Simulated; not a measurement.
**Run report: HfTiO$_{4}$, single-point calculation**

The run: single-point calculation of HfTiO$_{4}$ (Cmm2, 6 atoms in the cell). Method and program: DFT, PBE, plane waves, PAW.

The structure was made by a generator, so it may or may not be a known phase.

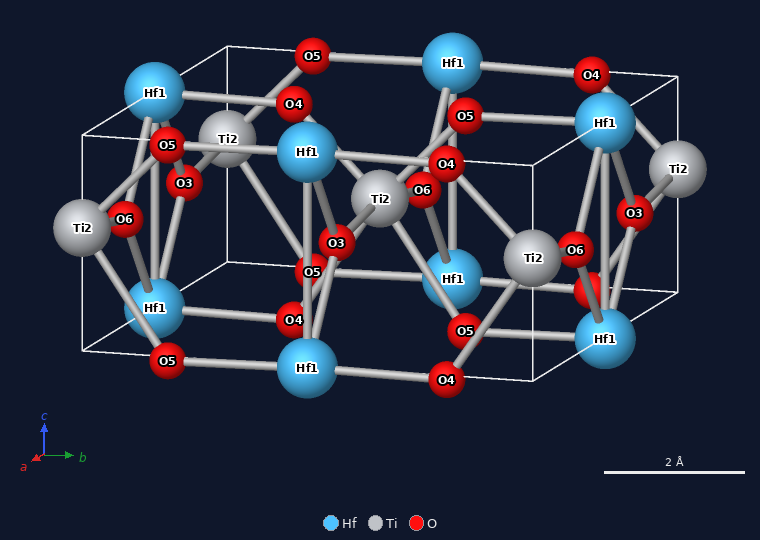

The structure (ball-and-stick view of the cell 2 times as large as that of the calculation, set on its symmetry axes, seen slightly off an axis; atoms are numbered from 1 in the order of the input). An atom can appear more than once, as a periodic image.

## The input
```yaml
crystal:
  lattice:
    - [3.3153673328, -3.4098727541, 0.0]
    - [3.3153673328, 3.4098727541, 0.0]
    - [0.0, 0.0, 3.1651266086]
  atoms:
    - { symbol: Hf, position: [0.5, 0.5, 0.0083272206] }
    - { symbol: Ti, position: [0.0, 0.0, 0.4297957941] }
    - { symbol: O, position: [0.2954065383, 0.2954065383, 0.5119935697] }
    - { symbol: O, position: [0.8096824387, 0.1903175613, 0.0191270441] }
    - { symbol: O, position: [0.1903175613, 0.8096824387, 0.0191270441] }
    - { symbol: O, position: [0.7045934617, 0.7045934617, 0.5119935697] }
basis:
  Ecutwfc: 420
kpoints:
  mp_grid: { grid: [6, 6, 8] }
hamiltonian:
  xc: pbe
scf:
  occupations: { method: gaussian, width: 0.02 }
  max_iter: 75
output:
  forces: true
  eigenvalues: true
  stress: true
```

Run on 4 threads of Intel Xeon @ 2.90GHz (Ice Lake), 192 GiB of memory available, shared host.

Run as:
```bash
dft run input.yaml --threads 4 --pin off --max-ram 8192MiB --backend cpu --events-out ev --progress --plain --runs-dir out
```

## The program's output
```
Error: YAML parse error: error: line 14 column 3: unknown field `Ecutwfc`, expected one of ecutwfc, ecutrho_ratio, smooth_cutoff_half_width, xc_grid, low_memory, fft_grid_basis, precision, gaussian, splines
  --> <input>:14:3
   |
12 |     - { symbol: O, position: [0.7045934617, 0.7045934617, 0.5119935…
13 | basis:
14 |   Ecutwfc: 420
   |   ^ unknown field `Ecutwfc`, expected one of ecutwfc, ecutrho_ratio, smooth_cutoff_half_width, xc_grid, low_memory, fft_grid_basis, precision, gaussian, splines
15 | kpoints:
16 |   mp_grid: { grid: [6, 6, 8] }
   |
```

## Outcome

| quantity | value |
| --- | --- |
| outcome | refused by the program |
| space group (tolerance 0.01 Å) | Cmm2 (35) |

## Diagnosis

This input holds a deliberate fault: a misspelt key (`basis.ecutwfc`). The program refused the input: “YAML parse error: error: line 14 column 3: unknown field `Ecutwfc`, expected one of ecutwfc, ecutrho_ratio, smooth_cutoff_half_width, xc_grid, low_memory, fft_grid_basis, precision, gaussian, splines --> <input>:14:3 | 12 | - { symbol: O, position: [0.7045934617, 0.7045934617, 0.5119935… 13 | basis: 14 | Ecutwfc: 420 …”

Cost: the run behind this (6 atoms in its input) lasted 0.03 s of wall time on 4 threads of Intel Xeon Platinum 8375C (Ice Lake). The machine was shared with other jobs. The program was a development build.
